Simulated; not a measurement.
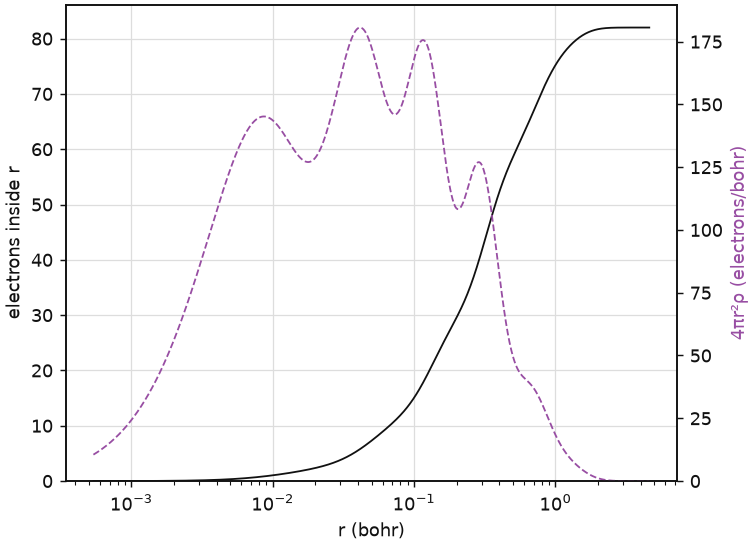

The neptunium ion Np¹¹⁺; electrons: [Xe] 4f14 5d10 6s2 6p2 (6p1/2: 1, 6p3/2: 1). Method: Dirac Kohn-Sham, BLYP, spin-unpolarised, spherical densities, finite nucleus; computed with the in-house radial solver.

The plot shows the number of electrons inside radius r (solid) and the radial density 4πr²ρ (dashed).

What does the plot show?

Answer. The count levels off at 82 electrons. Half of them lie within 0.296 bohr, 90 % within 0.931 bohr and 99 % within 1.72 bohr. The radial density has minima at 0.0178, 0.0732 and 0.205 bohr, where the count stands at 2.1, 10.9 and 30.2; these part the shells that the density resolves.

Time and hardware: the run behind this took 0.24 s of wall time on one thread (processor not recorded).
